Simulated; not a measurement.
**C$_{3}$H$_{2}$FSn (charge +1): density, localisation and related maps**

```xyz
7

C    -3.7352   -2.3390   -0.2107
C    -2.5184   -2.6284   -0.7608
C    -1.2517   -2.5220   -1.0706
F    -4.1184   -2.8905    0.9403
Sn   -1.4293   -0.6336    0.1201
H    -4.5407   -1.8250   -0.7644
H    -0.5686   -3.1248   -1.6854
```

Geometry: BLYP-D3(BJ)/def2-SVP; core potentials replace the inner electrons of Sn.

All numbers below come from isolated molecule in a Gaussian basis; Kohn-Sham density functional theory, functional PBE0.

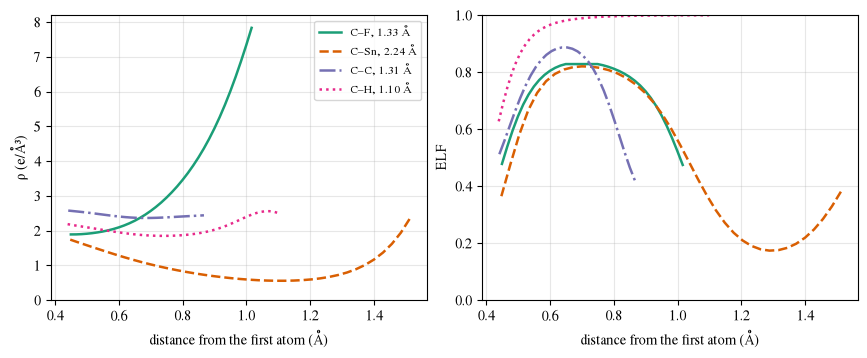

Figure 1. Electron density and electron localisation function along straight lines between neighbouring atoms. The curves leave out the atomic cores.

What can be read from the curves?

Answer. C–F (1.33 Å): the density is about 2.4 e/Å³ at the midpoint; the ELF peaks at about 0.85 between the atoms; a shared but strongly polarised pair.
C–Sn (2.24 Å): ρ at the midpoint is about 0.56 e/Å³; the ELF peaks at about 0.80 in the valence shell of C, 0.7 Å from its nucleus, and drops to about 0.15 between the two atoms.
C–C (1.31 Å): the density is about 2.4 e/Å³ at the midpoint; the ELF peaks at about 0.90 between the atoms: a short, multiple covalent bond.
C–H (1.10 Å): ρ at the midpoint is about 2 e/Å³; the ELF climbs to about 1 towards the hydrogen, as it does in any bond to H; a covalent bond by its length.

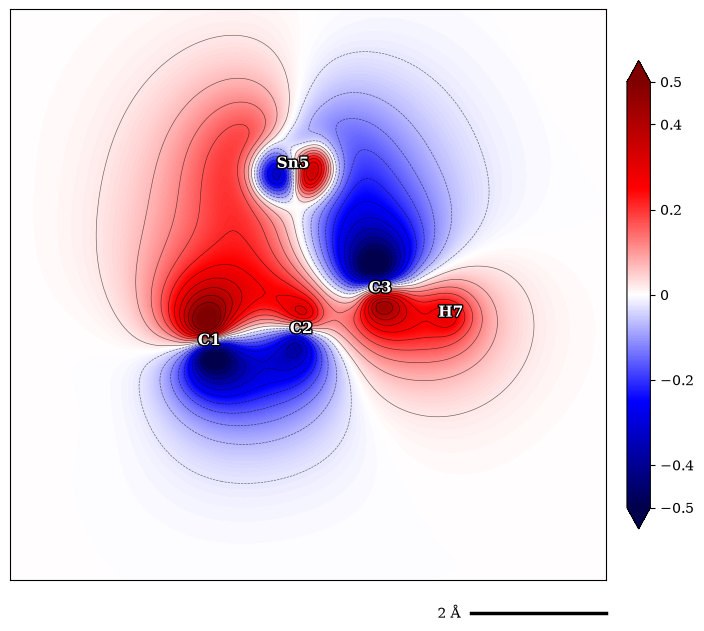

Figure 2. One frontier orbital on the plane of atoms C3, C2 and Sn5 (values in Å⁻³ᐟ²; the overall sign is arbitrary).

Which orbital is it: HOMO or LUMO?

Answer. The HOMO, at −12.40 eV. It lies mainly on Sn5 (about 30 %), C1 (about 25 %), C3 (about 20 %), C2 (about 15 %) and F4 (about 10 %).

Time and hardware: the run behind this (7 atoms in its input) needed 14 s of wall time on one thread of Arm Neoverse V1. The command was `dft run input.yaml --threads 1 --pin off --max-ram 2610MiB --events-out events.jsonl --progress --plain --runs-dir runs`. The host was shared, so the time is rough. The program was a development build.
